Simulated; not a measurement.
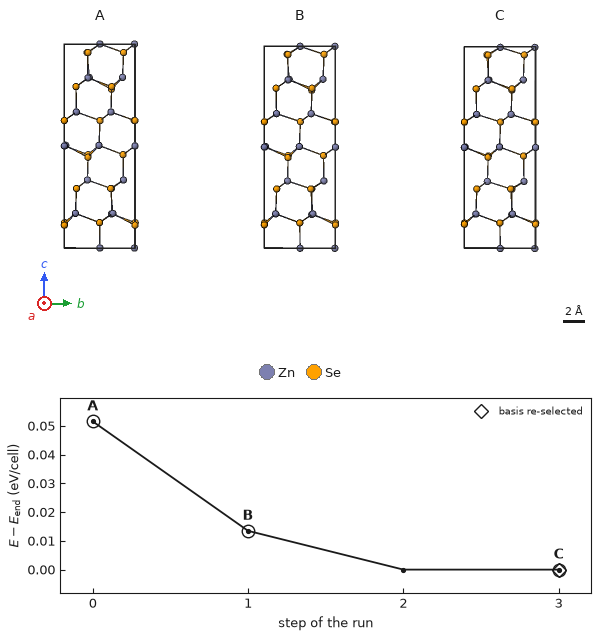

Frames of a relaxation of crystalline Zn7Se8 (a generated structure, set up in P1) (coarse preliminary run), marked on the history of the run. A ball-and-stick model of the larger cell on standard axes (3 times the calculation's cell), seen along the a axis.

Case: 1 of 8 Zn atoms taken out at random, relaxed further on a centred mesh.

Level of theory: DFT PBE, scalar-relativistic, plane waves, PAW. Settings: plane-wave cutoff 420 eV; k-point mesh 3 × 3 × 3; occupations gaussian; smearing width 0.1 eV; no spin polarisation; cell and atoms relaxed; force threshold 0.04 eV/Å; at most 25 steps.

**Describe the path.**

The energy falls by 51.5 meV per cell of the calculation in 2 accepted moves (3 points after the start). The largest force component goes from 0.15 to 0.0055 eV/Å. The pressure goes from −0.01 to −0.01 GPa. The SCF was repeated once at an unchanged geometry on a basis and grid sized afresh for the cell, which shifted the energy by less than 0.05 meV per cell of the calculation at most. The atom that moves furthest relative to the cell is a Se atom (0.13 Å along +c). By element the largest moves are Se 0.13 Å, Zn 0.07 Å. The volume changes by +0.1 %, with a = b 7.935 → 7.990 Å (+0.7 %), c 19.833 → 19.562 Å (−1.4 %). Near-neighbour distances that change, for instance: Se–Zn 2.515 → 2.491 Å, Se–Zn 2.425 → 2.445 Å, Se–Zn 2.472 → 2.490 Å, Se–Zn 2.451 → 2.445 Å. Among the angles between lasting bonds that change: Zn–Se–Zn 99.7° → 104.7°, Se–Zn–Se 123.1° → 118.3°, Se–Zn–Se 113.4° → 118.0°. Within 0.06 Å the space group is R3m at the start and F-43m at the end; at a tighter tolerance small leftover displacements or strains of the cell lower it. From step 0 to 1: a Se atom moves most (0.06 Å), volume +0.2 %, energy −38.1 meV per cell of the calculation. From step 1 to 3: a Se atom moves most (0.06 Å), volume −0.1 %, energy −13.5 meV per cell of the calculation.

```csv
step,"E − E(0), meV/atom","largest force component, eV/Å","pressure, GPa","volume, Å³/atom",note
0,0.00,0.1530,-0.01,24.019,
1,-2.54,0.1002,-0.06,24.061,
2,-3.44,0.0056,-0.01,24.032,
3,-3.44,0.0055,-0.01,24.032,"same geometry, new basis"
```

Run time: the PBE cell relaxation behind this (15 atoms in its input) took 88 s of wall time on 4 threads of Intel Xeon Platinum 8488C (Sapphire Rapids), with a peak memory of 1.5 GiB. The command was `dft run input.yaml --threads 4 --pin off --max-ram 9216MiB --backend cpu --events-out ev --progress --plain --runs-dir out`. The host was shared with other jobs. The program was a development build.
